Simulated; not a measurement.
# AlBH₄ClO₂F: single-point calculation

- system: AlBH₄ClO₂F
- method: PBE/def2-SVP, RKS

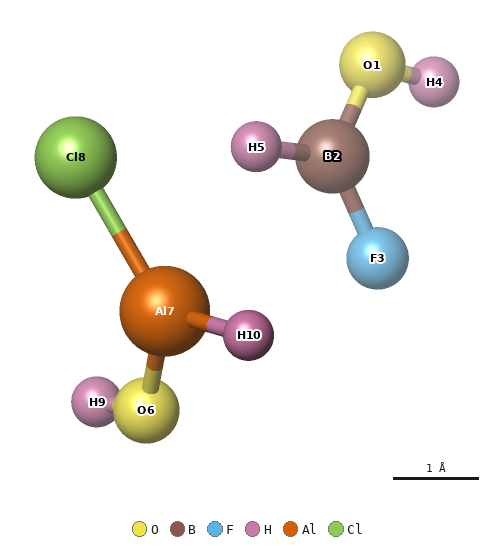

*The structure as given in the input (ball-and-stick view, seen at a tilt; atoms are numbered from 1 in the order of the input). Sticks mark near contacts.*

## Results in brief

| quantity | value |
| --- | --- |
| outcome | converged |
| total energy | −979.333441 hartree |
| basis functions | 112 |
| SCF solution under orbital rotations | stable |
| hardware | 1 thread of Intel Xeon @ 2.70GHz, 189 GiB of memory available, shared host |
| wall time | 2.5 s |
| peak memory | 0.15 GiB |

## The input
```yaml
basis:
  gaussian: {orbitals: def2-SVP}
crystal:
  periodic: [false, false, false]
  atoms:
    - {symbol: O, position_ang: [-0.975380, 0.172140, 0.165160]}
    - {symbol: B, position_ang: [0.355020, -0.015460, 0.209360]}
    - {symbol: F, position_ang: [1.029220, -0.308960, -0.901240]}
    - {symbol: H, position_ang: [-1.347180, 0.072140, -0.717540]}
    - {symbol: H, position_ang: [0.938320, 0.080140, 1.244260]}
    - {symbol: O, position_ang: [4.078090, -1.279390, 0.909370]}
    - {symbol: Al, position_ang: [3.808550, 0.146470, 1.763080]}
    - {symbol: Cl, position_ang: [2.596600, 0.122170, 3.472900]}
    - {symbol: H, position_ang: [3.710240, -2.128400, 1.149590]}
    - {symbol: H, position_ang: [4.469130, 1.473500, 1.266190]}
total_charge: 0
hamiltonian: {xc: {name: PBE}}
```

Launched with:
```bash
dft run molecule.yaml --threads 1 --pin off --max-ram 2610MiB --events-out events.jsonl --progress --plain --runs-dir runs
```

## The program's output
```
Functional definition: PBE
  name "PBE"
  parameter kappa = 0.804
  parameter beta = 0.06672455060314922
  exchange = pbe_x(kappa = kappa, mu = beta*pi^2/3)
  correlation = pbe_c(beta = beta)
1208 factors; their error is unknown
mean field evaluation 1: about -26638.0590 eV, gradient 7.9e1 eV
mean field evaluation 2: about -26560.5017 eV, gradient 1.9e2 eV
mean field evaluation 4: about -26648.5968 eV, gradient 1.7e1 eV
mean field evaluation 8: about -26649.0739 eV, gradient 1.6e-1 eV
mean field evaluation 16: about -26649.0205 eV, gradient 1.6e-4 eV
mean field -26649.02047453 eV, -979.3334390840 hartree, gradient 3.0e-5 eV, S^2 0.000000; 0 other end points of the search recorded, 0 dependent functions left out
reference -26649.02051805 eV, -979.3334406834 hartree; 32, 32 occupied and 80, 80 virtual orbitals, 1208 factors
Total energy: -26649.02051805 eV, -979.3334406834 hartree
```
